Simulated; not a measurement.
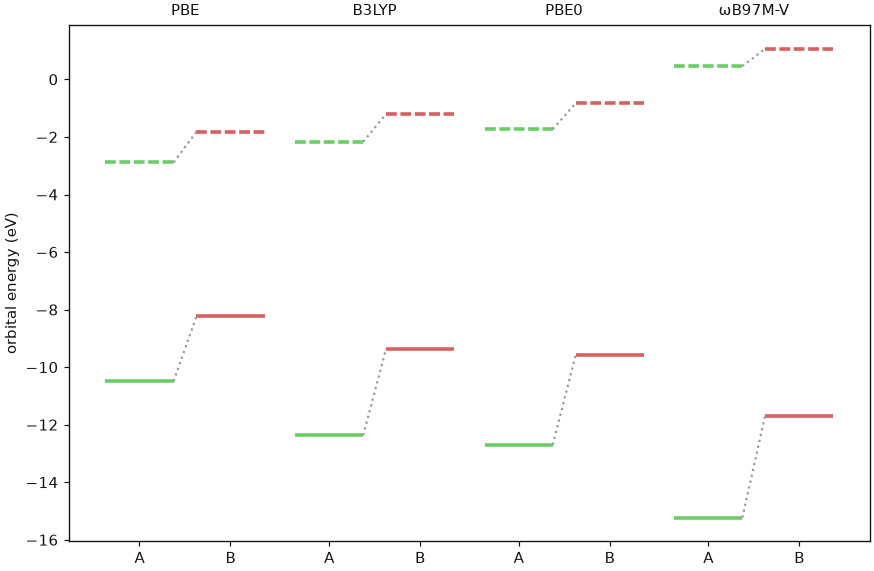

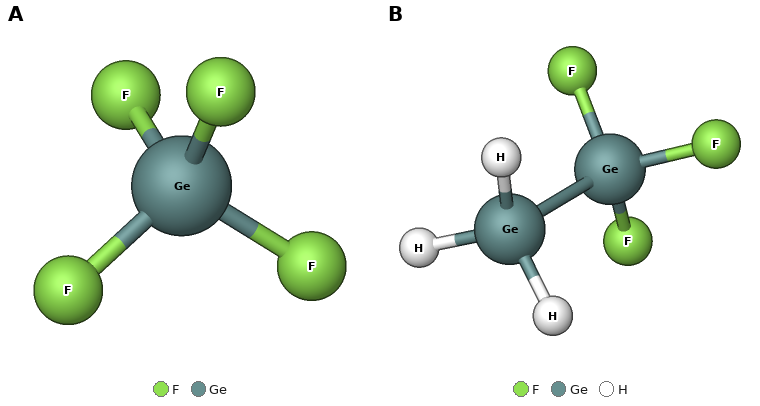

One change: A, GeF₄ (SMILES [F][Ge]([F])([F])[F]), becomes B, Ge₂H₃F₃ (SMILES [F][Ge]([F])([F])[GeH3]). F on Ge is replaced by GeH₃. HOMO (solid) and LUMO (dashed) computed in def2-TZVPP at PBE0-D4/def2-TZVP geometries, both minima by their frequencies, gas phase. Empty levels above zero depend strongly on the basis.

### What does the change do to HOMO and LUMO?

PBE: the HOMO rises by 2.25 eV, the LUMO rises by 1.06 eV, and the separation goes from 7.60 to 6.41 eV. B3LYP: the HOMO rises by 2.98 eV, the LUMO rises by 0.96 eV, and the separation goes from 10.20 to 8.18 eV. PBE0: the HOMO rises by 3.10 eV, the LUMO rises by 0.89 eV, and the separation goes from 10.96 to 8.76 eV. ωB97M-V: the HOMO rises by 3.54 eV, the LUMO rises by 0.61 eV, and the separation goes from 15.69 to 12.75 eV.

### Do the functionals agree on the effect?

They agree on the direction for both levels; the HOMO shift lies between 2.25 and 3.54 eV and the LUMO shift between 0.61 and 1.06 eV, while the separations themselves differ by up to 8.1 eV between functionals.
